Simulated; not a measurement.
CH6BClGe: molecular dynamics (part 1 of 2)

System: CH6BClGe.
Method: RKS r2SCAN/def2-SVP.

It belongs to a series of runs on one base structure; here: dynamics from the highest image of the converged band. Figures and captions count atoms from 1; the log counts them from 0 in places.

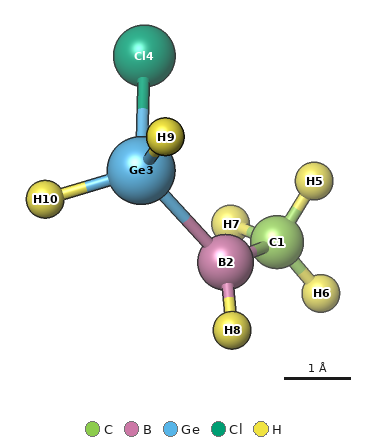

Figure 1. The structure as given in the input (ball-and-stick view, seen at a tilt; atoms are numbered from 1 in the order of the input). Sticks mark near contacts.

The input
```yaml
crystal:
  periodic: [false, false, false]
  atoms:
    - { symbol: C, position_ang: [-1.13815, 1.03477, -0.202001] }
    - { symbol: B, position_ang: [-0.451404, -0.260111, -0.7054] }
    - { symbol: Ge, position_ang: [1.197069, -0.994315, 0.294195] }
    - { symbol: Cl, position_ang: [1.633237, 0.344991, 1.97679] }
    - { symbol: H, position_ang: [-0.385382, 1.845589, -0.155133] }
    - { symbol: H, position_ang: [-2.013974, 1.37758, -0.770412] }
    - { symbol: H, position_ang: [-1.412612, 0.90704, 0.863184] }
    - { symbol: H, position_ang: [-0.832215, -0.88231, -1.672974] }
    - { symbol: H, position_ang: [2.488294, -1.036358, -0.544044] }
    - { symbol: H, position_ang: [0.998136, -2.387976, 0.918795] }
basis:
  gaussian: { orbitals: def2-SVP }
hamiltonian:
  xc: r2scan
md:
  timestep: 0.5
  n_steps: 113
  ensemble: nve
  temperature: 100.0
  initial_velocities: maxwell_boltzmann
  seed: 4278
```

Run on 2 threads of Arm Neoverse V1, 24 GiB of memory available, shared host.

Command:
```bash
dft run input.yaml --threads 2 --pin off --max-ram 3072MiB --backend cpu --events-out ev --progress --plain --runs-dir out
```

Log
```
Engine: dft, aarch64-unknown-linux-gnu
Functional definition: r2SCAN
  parameter k0 = 0.174
  parameter k1 = 0.065
  parameter a1 = 4.9479
  exchange = r2scan_x(k0 = k0, k1 = k1, a1 = a1)
  correlation = r2scan_c
1206 factors; their error is unknown
mean field evaluation 1: about -70832.9253 eV, gradient 4.7e1 eV
mean field evaluation 2: about -70829.1772 eV, gradient 5.8e1 eV
mean field evaluation 4: about -70838.2214 eV, gradient 1.6e0 eV
mean field evaluation 8: about -70838.1703 eV, gradient 5.1e-2 eV
mean field -70838.17030593 eV, -2603.2547429065 hartree, gradient 4.7e-5 eV, S^2 0.000000; 0 other end points of the search recorded, 0 dependent functions left out
the calculation of the forces begins
reference -70838.17031603 eV, -2603.2547432777 hartree; 33, 33 occupied and 75, 75 virtual orbitals, 1206 factors
md step     0: t =     0.00 fs  T =   100.0 K  F+E_penalty+E_count = -70838.17030593 eV  E_kin = 0.103408 eV  conserved = -70838.06689793 eV  (26 SCF iters)
these checks for a lower state are left out or cut short: starts, cluster_reference, orbital_swaps, neighbouring_geometries, increment
1206 factors; their error is unknown
mean field evaluation 16: about -70838.2257 eV, gradient 5.2e-1 eV
mean field -70838.16776046 eV, -2603.2546493624 hartree, gradient 1.2e-5 eV, S^2 0.000000; 0 other end points of the search recorded, 0 dependent functions left out
the calculation of the forces begins
reference -70838.16777057 eV, -2603.2546497336 hartree; 33, 33 occupied and 75, 75 virtual orbitals, 1206 factors
md step     1: t =     0.50 fs  T =    97.6 K  F+E_penalty+E_count = -70838.16776046 eV  E_kin = 0.100892 eV  conserved = -70838.06686882 eV  (29 SCF iters)
[... from here on the SCF iterations and repeated set-up lines of each step are left out, up to the last step ...]
md step     2: t =     1.00 fs  T =    90.9 K  F+E_penalty+E_count = -70838.16074275 eV  E_kin = 0.093984 eV  conserved = -70838.06675841 eV  (30 SCF iters)
md step     3: t =     1.50 fs  T =    81.6 K  F+E_penalty+E_count = -70838.15102956 eV  E_kin = 0.084432 eV  conserved = -70838.06659783 eV  (30 SCF iters)
md step     4: t =     2.00 fs  T =    72.2 K  F+E_penalty+E_count = -70838.14115136 eV  E_kin = 0.074707 eV  conserved = -70838.06644395 eV  (30 SCF iters)
md step     5: t =     2.50 fs  T =    64.9 K  F+E_penalty+E_count = -70838.13351002 eV  E_kin = 0.067153 eV  conserved = -70838.06635655 eV  (30 SCF iters)
md step     6: t =     3.00 fs  T =    61.0 K  F+E_penalty+E_count = -70838.12946609 eV  E_kin = 0.063098 eV  conserved = -70838.06636849 eV  (30 SCF iters)
md step     7: t =     3.50 fs  T =    60.3 K  F+E_penalty+E_count = -70838.12883999 eV  E_kin = 0.062372 eV  conserved = -70838.06646820 eV  (29 SCF iters)
md step     8: t =     4.00 fs  T =    61.4 K  F+E_penalty+E_count = -70838.13008602 eV  E_kin = 0.063479 eV  conserved = -70838.06660691 eV  (29 SCF iters)
md step     9: t =     4.50 fs  T =    62.2 K  F+E_penalty+E_count = -70838.13103221 eV  E_kin = 0.064307 eV  conserved = -70838.06672543 eV  (29 SCF iters)
md step    10: t =     5.00 fs  T =    60.9 K  F+E_penalty+E_count = -70838.12979266 eV  E_kin = 0.063012 eV  conserved = -70838.06678087 eV  (30 SCF iters)
md step    11: t =     5.50 fs  T =    56.7 K  F+E_penalty+E_count = -70838.12544343 eV  E_kin = 0.058683 eV  conserved = -70838.06676006 eV  (30 SCF iters)
md step    12: t =     6.00 fs  T =    49.9 K  F+E_penalty+E_count = -70838.11824970 eV  E_kin = 0.051573 eV  conserved = -70838.06667680 eV  (30 SCF iters)
md step    13: t =     6.50 fs  T =    41.5 K  F+E_penalty+E_count = -70838.10946904 eV  E_kin = 0.042908 eV  conserved = -70838.06656106 eV  (30 SCF iters)
md step    14: t =     7.00 fs  T =    33.3 K  F+E_penalty+E_count = -70838.10089198 eV  E_kin = 0.034445 eV  conserved = -70838.06644688 eV  (30 SCF iters)
md step    15: t =     7.50 fs  T =    27.0 K  F+E_penalty+E_count = -70838.09430519 eV  E_kin = 0.027942 eV  conserved = -70838.06636356 eV  (23 SCF iters)
md step    16: t =     8.00 fs  T =    23.9 K  F+E_penalty+E_count = -70838.09102152 eV  E_kin = 0.024691 eV  conserved = -70838.06633033 eV  (23 SCF iters)
md step    17: t =     8.50 fs  T =    24.4 K  F+E_penalty+E_count = -70838.09156728 eV  E_kin = 0.025213 eV  conserved = -70838.06635402 eV  (23 SCF iters)
md step    18: t =     9.00 fs  T =    28.2 K  F+E_penalty+E_count = -70838.09556976 eV  E_kin = 0.029141 eV  conserved = -70838.06642867 eV  (27 SCF iters)
md step    19: t =     9.50 fs  T =    34.2 K  F+E_penalty+E_count = -70838.10185281 eV  E_kin = 0.035316 eV  conserved = -70838.06653679 eV  (24 SCF iters)
md step    20: t =    10.00 fs  T =    40.7 K  F+E_penalty+E_count = -70838.10872058 eV  E_kin = 0.042069 eV  conserved = -70838.06665163 eV  (29 SCF iters)
md step    21: t =    10.50 fs  T =    46.1 K  F+E_penalty+E_count = -70838.11438610 eV  E_kin = 0.047644 eV  conserved = -70838.06674201 eV  (30 SCF iters)
md step    22: t =    11.00 fs  T =    49.0 K  F+E_penalty+E_count = -70838.11746781 eV  E_kin = 0.050689 eV  conserved = -70838.06677887 eV  (29 SCF iters)
md step    23: t =    11.50 fs  T =    49.0 K  F+E_penalty+E_count = -70838.11743645 eV  E_kin = 0.050690 eV  conserved = -70838.06674628 eV  (30 SCF iters)
md step    24: t =    12.00 fs  T =    46.6 K  F+E_penalty+E_count = -70838.11484890 eV  E_kin = 0.048198 eV  conserved = -70838.06665129 eV  (30 SCF iters)
md step    25: t =    12.50 fs  T =    43.2 K  F+E_penalty+E_count = -70838.11121864 eV  E_kin = 0.044691 eV  conserved = -70838.06652752 eV  (30 SCF iters)
md step    26: t =    13.00 fs  T =    40.7 K  F+E_penalty+E_count = -70838.10848151 eV  E_kin = 0.042055 eV  conserved = -70838.06642601 eV  (30 SCF iters)
md step    27: t =    13.50 fs  T =    40.4 K  F+E_penalty+E_count = -70838.10821511 eV  E_kin = 0.041824 eV  conserved = -70838.06639101 eV  (23 SCF iters)
md step    28: t =    14.00 fs  T =    43.1 K  F+E_penalty+E_count = -70838.11096392 eV  E_kin = 0.044527 eV  conserved = -70838.06643713 eV  (24 SCF iters)
md step    29: t =    14.50 fs  T =    47.8 K  F+E_penalty+E_count = -70838.11601681 eV  E_kin = 0.049476 eV  conserved = -70838.06654126 eV  (30 SCF iters)
md step    30: t =    15.00 fs  T =    53.3 K  F+E_penalty+E_count = -70838.12175428 eV  E_kin = 0.055098 eV  conserved = -70838.06665645 eV  (30 SCF iters)
md step    31: t =    15.50 fs  T =    57.7 K  F+E_penalty+E_count = -70838.12636214 eV  E_kin = 0.059625 eV  conserved = -70838.06673691 eV  (30 SCF iters)
md step    32: t =    16.00 fs  T =    59.7 K  F+E_penalty+E_count = -70838.12853962 eV  E_kin = 0.061782 eV  conserved = -70838.06675760 eV  (30 SCF iters)
md step    33: t =    16.50 fs  T =    59.2 K  F+E_penalty+E_count = -70838.12790252 eV  E_kin = 0.061183 eV  conserved = -70838.06671934 eV  (30 SCF iters)
md step    34: t =    17.00 fs  T =    56.4 K  F+E_penalty+E_count = -70838.12499181 eV  E_kin = 0.058350 eV  conserved = -70838.06664179 eV  (29 SCF iters)
md step    35: t =    17.50 fs  T =    52.6 K  F+E_penalty+E_count = -70838.12098235 eV  E_kin = 0.054430 eV  conserved = -70838.06655225 eV  (30 SCF iters)
md step    36: t =    18.00 fs  T =    49.1 K  F+E_penalty+E_count = -70838.11726040 eV  E_kin = 0.050784 eV  conserved = -70838.06647604 eV  (30 SCF iters)
md step    37: t =    18.50 fs  T =    47.0 K  F+E_penalty+E_count = -70838.11502028 eV  E_kin = 0.048589 eV  conserved = -70838.06643114 eV  (27 SCF iters)
md step    38: t =    19.00 fs  T =    46.9 K  F+E_penalty+E_count = -70838.11497179 eV  E_kin = 0.048546 eV  conserved = -70838.06642617 eV  (24 SCF iters)
md step    39: t =    19.50 fs  T =    49.1 K  F+E_penalty+E_count = -70838.11719544 eV  E_kin = 0.050735 eV  conserved = -70838.06646071 eV  (30 SCF iters)
md step    40: t =    20.00 fs  T =    52.8 K  F+E_penalty+E_count = -70838.12114569 eV  E_kin = 0.054619 eV  conserved = -70838.06652656 eV  (30 SCF iters)
md step    41: t =    20.50 fs  T =    57.2 K  F+E_penalty+E_count = -70838.12578497 eV  E_kin = 0.059176 eV  conserved = -70838.06660879 eV  (30 SCF iters)
md step    42: t =    21.00 fs  T =    61.1 K  F+E_penalty+E_count = -70838.12982625 eV  E_kin = 0.063139 eV  conserved = -70838.06668714 eV  (30 SCF iters)
md step    43: t =    21.50 fs  T =    63.2 K  F+E_penalty+E_count = -70838.13205629 eV  E_kin = 0.065316 eV  conserved = -70838.06674002 eV  (30 SCF iters)
md step    44: t =    22.00 fs  T =    62.8 K  F+E_penalty+E_count = -70838.13168532 eV  E_kin = 0.064938 eV  conserved = -70838.06674774 eV  (30 SCF iters)
md step    45: t =    22.50 fs  T =    59.9 K  F+E_penalty+E_count = -70838.12864390 eV  E_kin = 0.061942 eV  conserved = -70838.06670188 eV  (29 SCF iters)
md step    46: t =    23.00 fs  T =    55.2 K  F+E_penalty+E_count = -70838.12369886 eV  E_kin = 0.057087 eV  conserved = -70838.06661234 eV  (30 SCF iters)
md step    47: t =    23.50 fs  T =    50.1 K  F+E_penalty+E_count = -70838.11827868 eV  E_kin = 0.051769 eV  conserved = -70838.06651001 eV  (30 SCF iters)
md step    48: t =    24.00 fs  T =    46.0 K  F+E_penalty+E_count = -70838.11398761 eV  E_kin = 0.047551 eV  conserved = -70838.06643681 eV  (30 SCF iters)
md step    49: t =    24.50 fs  T =    44.0 K  F+E_penalty+E_count = -70838.11196211 eV  E_kin = 0.045536 eV  conserved = -70838.06642628 eV  (30 SCF iters)
md step    50: t =    25.00 fs  T =    44.4 K  F+E_penalty+E_count = -70838.11236407 eV  E_kin = 0.045880 eV  conserved = -70838.06648449 eV  (30 SCF iters)
md step    51: t =    25.50 fs  T =    46.1 K  F+E_penalty+E_count = -70838.11429245 eV  E_kin = 0.047707 eV  conserved = -70838.06658497 eV  (30 SCF iters)
md step    52: t =    26.00 fs  T =    47.9 K  F+E_penalty+E_count = -70838.11618611 eV  E_kin = 0.049504 eV  conserved = -70838.06668217 eV  (30 SCF iters)
md step    53: t =    26.50 fs  T =    48.1 K  F+E_penalty+E_count = -70838.11651742 eV  E_kin = 0.049783 eV  conserved = -70838.06673462 eV  (30 SCF iters)
md step    54: t =    27.00 fs  T =    46.1 K  F+E_penalty+E_count = -70838.11443261 eV  E_kin = 0.047710 eV  conserved = -70838.06672297 eV  (30 SCF iters)
md step    55: t =    27.50 fs  T =    42.0 K  F+E_penalty+E_count = -70838.11006251 eV  E_kin = 0.043408 eV  conserved = -70838.06665452 eV  (30 SCF iters)
md step    56: t =    28.00 fs  T =    36.6 K  F+E_penalty+E_count = -70838.10442585 eV  E_kin = 0.037870 eV  conserved = -70838.06655567 eV  (27 SCF iters)
md step    57: t =    28.50 fs  T =    31.5 K  F+E_penalty+E_count = -70838.09903251 eV  E_kin = 0.032574 eV  conserved = -70838.06645877 eV  (24 SCF iters)
md step    58: t =    29.00 fs  T =    28.0 K  F+E_penalty+E_count = -70838.09538342 eV  E_kin = 0.028993 eV  conserved = -70838.06639053 eV  (23 SCF iters)
md step    59: t =    29.50 fs  T =    27.3 K  F+E_penalty+E_count = -70838.09454814 eV  E_kin = 0.028183 eV  conserved = -70838.06636551 eV  (23 SCF iters)
md step    60: t =    30.00 fs  T =    29.5 K  F+E_penalty+E_count = -70838.09692622 eV  E_kin = 0.030541 eV  conserved = -70838.06638531 eV  (22 SCF iters)
md step    61: t =    30.50 fs  T =    34.6 K  F+E_penalty+E_count = -70838.10221189 eV  E_kin = 0.035771 eV  conserved = -70838.06644137 eV  (23 SCF iters)
md step    62: t =    31.00 fs  T =    41.6 K  F+E_penalty+E_count = -70838.10952105 eV  E_kin = 0.043002 eV  conserved = -70838.06651948 eV  (30 SCF iters)
md step    63: t =    31.50 fs  T =    49.3 K  F+E_penalty+E_count = -70838.11761611 eV  E_kin = 0.051013 eV  conserved = -70838.06660326 eV  (30 SCF iters)
md step    64: t =    32.00 fs  T =    56.6 K  F+E_penalty+E_count = -70838.12517470 eV  E_kin = 0.058499 eV  conserved = -70838.06667531 eV  (30 SCF iters)
md step    65: t =    32.50 fs  T =    62.2 K  F+E_penalty+E_count = -70838.13107095 eV  E_kin = 0.064352 eV  conserved = -70838.06671901 eV  (30 SCF iters)
md step    66: t =    33.00 fs  T =    65.7 K  F+E_penalty+E_count = -70838.13464050 eV  E_kin = 0.067919 eV  conserved = -70838.06672110 eV  (30 SCF iters)
md step    67: t =    33.50 fs  T =    66.9 K  F+E_penalty+E_count = -70838.13588240 eV  E_kin = 0.069206 eV  conserved = -70838.06667689 eV  (29 SCF iters)
md step    68: t =    34.00 fs  T =    66.6 K  F+E_penalty+E_count = -70838.13551771 eV  E_kin = 0.068921 eV  conserved = -70838.06659653 eV  (30 SCF iters)
md step    69: t =    34.50 fs  T =    66.1 K  F+E_penalty+E_count = -70838.13481724 eV  E_kin = 0.068311 eV  conserved = -70838.06650648 eV  (30 SCF iters)
md step    70: t =    35.00 fs  T =    66.5 K  F+E_penalty+E_count = -70838.13517911 eV  E_kin = 0.068736 eV  conserved = -70838.06644360 eV  (29 SCF iters)
md step    71: t =    35.50 fs  T =    68.8 K  F+E_penalty+E_count = -70838.13756569 eV  E_kin = 0.071127 eV  conserved = -70838.06643849 eV  (30 SCF iters)
md step    72: t =    36.00 fs  T =    73.1 K  F+E_penalty+E_count = -70838.14204509 eV  E_kin = 0.075546 eV  conserved = -70838.06649869 eV  (29 SCF iters)
md step    73: t =    36.50 fs  T =    78.4 K  F+E_penalty+E_count = -70838.14768589 eV  E_kin = 0.081084 eV  conserved = -70838.06660198 eV  (30 SCF iters)
md step    74: t =    37.00 fs  T =    83.3 K  F+E_penalty+E_count = -70838.15289457 eV  E_kin = 0.086187 eV  conserved = -70838.06670741 eV  (29 SCF iters)
md step    75: t =    37.50 fs  T =    86.3 K  F+E_penalty+E_count = -70838.15603846 eV  E_kin = 0.089263 eV  conserved = -70838.06677526 eV  (31 SCF iters)
md step    76: t =    38.00 fs  T =    86.3 K  F+E_penalty+E_count = -70838.15605473 eV  E_kin = 0.089270 eV  conserved = -70838.06678440 eV  (27 SCF iters)
md step    77: t =    38.50 fs  T =    83.2 K  F+E_penalty+E_count = -70838.15278521 eV  E_kin = 0.086048 eV  conserved = -70838.06673707 eV  (30 SCF iters)
md step    78: t =    39.00 fs  T =    77.7 K  F+E_penalty+E_count = -70838.14695290 eV  E_kin = 0.080300 eV  conserved = -70838.06665317 eV  (30 SCF iters)
md step    79: t =    39.50 fs  T =    70.9 K  F+E_penalty+E_count = -70838.13986313 eV  E_kin = 0.073304 eV  conserved = -70838.06655908 eV  (30 SCF iters)
md step    80: t =    40.00 fs  T =    64.3 K  F+E_penalty+E_count = -70838.13299487 eV  E_kin = 0.066517 eV  conserved = -70838.06647824 eV  (30 SCF iters)
md step    81: t =    40.50 fs  T =    59.2 K  F+E_penalty+E_count = -70838.12762823 eV  E_kin = 0.061202 eV  conserved = -70838.06642657 eV  (31 SCF iters)
md step    82: t =    41.00 fs  T =    56.3 K  F+E_penalty+E_count = -70838.12458551 eV  E_kin = 0.058174 eV  conserved = -70838.06641190 eV  (30 SCF iters)
md step    83: t =    41.50 fs  T =    55.8 K  F+E_penalty+E_count = -70838.12410054 eV  E_kin = 0.057665 eV  conserved = -70838.06643516 eV  (30 SCF iters)
md step    84: t =    42.00 fs  T =    57.4 K  F+E_penalty+E_count = -70838.12580388 eV  E_kin = 0.059313 eV  conserved = -70838.06649103 eV  (30 SCF iters)
md step    85: t =    42.50 fs  T =    60.2 K  F+E_penalty+E_count = -70838.12881245 eV  E_kin = 0.062244 eV  conserved = -70838.06656799 eV  (30 SCF iters)
md step    86: t =    43.00 fs  T =    63.1 K  F+E_penalty+E_count = -70838.13192197 eV  E_kin = 0.065274 eV  conserved = -70838.06664806 eV  (30 SCF iters)
md step    87: t =    43.50 fs  T =    65.0 K  F+E_penalty+E_count = -70838.13389804 eV  E_kin = 0.067189 eV  conserved = -70838.06670879 eV  (30 SCF iters)
md step    88: t =    44.00 fs  T =    64.9 K  F+E_penalty+E_count = -70838.13383042 eV  E_kin = 0.067102 eV  conserved = -70838.06672854 eV  (30 SCF iters)
md step    89: t =    44.50 fs  T =    62.6 K  F+E_penalty+E_count = -70838.13146356 eV  E_kin = 0.064768 eV  conserved = -70838.06669529 eV  (30 SCF iters)
md step    90: t =    45.00 fs  T =    58.8 K  F+E_penalty+E_count = -70838.12736776 eV  E_kin = 0.060752 eV  conserved = -70838.06661546 eV  (29 SCF iters)
md step    91: t =    45.50 fs  T =    54.4 K  F+E_penalty+E_count = -70838.12281857 eV  E_kin = 0.056301 eV  conserved = -70838.06651759 eV  (29 SCF iters)
md step    92: t =    46.00 fs  T =    51.2 K  F+E_penalty+E_count = -70838.11934669 eV  E_kin = 0.052903 eV  conserved = -70838.06644322 eV  (29 SCF iters)
md step    93: t =    46.50 fs  T =    50.0 K  F+E_penalty+E_count = -70838.11810199 eV  E_kin = 0.051675 eV  conserved = -70838.06642702 eV  (30 SCF iters)
md step    94: t =    47.00 fs  T =    51.1 K  F+E_penalty+E_count = -70838.11933070 eV  E_kin = 0.052854 eV  conserved = -70838.06647682 eV  (30 SCF iters)
md step    95: t =    47.50 fs  T =    53.9 K  F+E_penalty+E_count = -70838.12225803 eV  E_kin = 0.055689 eV  conserved = -70838.06656857 eV  (27 SCF iters)
md step    96: t =    48.00 fs  T =    56.9 K  F+E_penalty+E_count = -70838.12545355 eV  E_kin = 0.058794 eV  conserved = -70838.06665977 eV  (29 SCF iters)
md step    97: t =    48.50 fs  T =    58.8 K  F+E_penalty+E_count = -70838.12747676 eV  E_kin = 0.060764 eV  conserved = -70838.06671281 eV  (29 SCF iters)
md step    98: t =    49.00 fs  T =    58.7 K  F+E_penalty+E_count = -70838.12745689 eV  E_kin = 0.060745 eV  conserved = -70838.06671212 eV  (29 SCF iters)
md step    99: t =    49.50 fs  T =    56.7 K  F+E_penalty+E_count = -70838.12534704 eV  E_kin = 0.058681 eV  conserved = -70838.06666639 eV  (30 SCF iters)
md step   100: t =    50.00 fs  T =    53.4 K  F+E_penalty+E_count = -70838.12180907 eV  E_kin = 0.055210 eV  conserved = -70838.06659858 eV  (30 SCF iters)
md step   101: t =    50.50 fs  T =    49.6 K  F+E_penalty+E_count = -70838.11787075 eV  E_kin = 0.051338 eV  conserved = -70838.06653279 eV  (30 SCF iters)
md step   102: t =    51.00 fs  T =    46.5 K  F+E_penalty+E_count = -70838.11455342 eV  E_kin = 0.048068 eV  conserved = -70838.06648521 eV  (30 SCF iters)
md step   103: t =    51.50 fs  T =    44.6 K  F+E_penalty+E_count = -70838.11261072 eV  E_kin = 0.046149 eV  conserved = -70838.06646204 eV  (24 SCF iters)
md step   104: t =    52.00 fs  T =    44.4 K  F+E_penalty+E_count = -70838.11241754 eV  E_kin = 0.045955 eV  conserved = -70838.06646245 eV  (24 SCF iters)
md step   105: t =    52.50 fs  T =    45.9 K  F+E_penalty+E_count = -70838.11397253 eV  E_kin = 0.047490 eV  conserved = -70838.06648248 eV  (29 SCF iters)
md step   106: t =    53.00 fs  T =    48.8 K  F+E_penalty+E_count = -70838.11695708 eV  E_kin = 0.050440 eV  conserved = -70838.06651728 eV  (30 SCF iters)
md step   107: t =    53.50 fs  T =    52.5 K  F+E_penalty+E_count = -70838.12081728 eV  E_kin = 0.054257 eV  conserved = -70838.06656065 eV  (30 SCF iters)
md step   108: t =    54.00 fs  T =    56.3 K  F+E_penalty+E_count = -70838.12487051 eV  E_kin = 0.058267 eV  conserved = -70838.06660364 eV  (30 SCF iters)
md step   109: t =    54.50 fs  T =    59.8 K  F+E_penalty+E_count = -70838.12845360 eV  E_kin = 0.061819 eV  conserved = -70838.06663454 eV  (30 SCF iters)
md step   110: t =    55.00 fs  T =    62.3 K  F+E_penalty+E_count = -70838.13110782 eV  E_kin = 0.064466 eV  conserved = -70838.06664154 eV  (31 SCF iters)
md step   111: t =    55.50 fs  T =    64.0 K  F+E_penalty+E_count = -70838.13275168 eV  E_kin = 0.066132 eV  conserved = -70838.06661958 eV  (29 SCF iters)
md step   112: t =    56.00 fs  T =    65.0 K  F+E_penalty+E_count = -70838.13374648 eV  E_kin = 0.067170 eV  conserved = -70838.06657608 eV  (30 SCF iters)
these checks for a lower state are left out or cut short: starts, cluster_reference, orbital_swaps, neighbouring_geometries, increment
1206 factors; their error is unknown
mean field -70838.13477092 eV, -2603.2534370192 hartree, gradient 1.1e-5 eV, S^2 0.000000; 0 other end points of the search recorded, 0 dependent functions left out
the calculation of the forces begins
reference -70838.13478096 eV, -2603.2534373880 hartree; 33, 33 occupied and 75, 75 virtual orbitals, 1206 factors
1206 factors; their error is unknown
mean field -70838.13477092 eV, -2603.2534370192 hartree, gradient 1.1e-5 eV, S^2 0.000000; 1 other end points of the search recorded, 0 dependent functions left out
the calculation of the forces begins
reference -70838.13478096 eV, -2603.2534373880 hartree; 33, 33 occupied and 75, 75 virtual orbitals, 1206 factors
md step   113: t =    56.50 fs  T =    66.0 K  F+E_penalty+E_count = -70838.13477092 eV  E_kin = 0.068239 eV  conserved = -70838.06653146 eV  (27 SCF iters)
```

The r2SCAN/def2-SVP dynamics run behind this (10 atoms in its input) took 7.4 min of wall time on 2 threads of Arm Neoverse V1. The machine was shared, so the time is rough. The program was a development build.
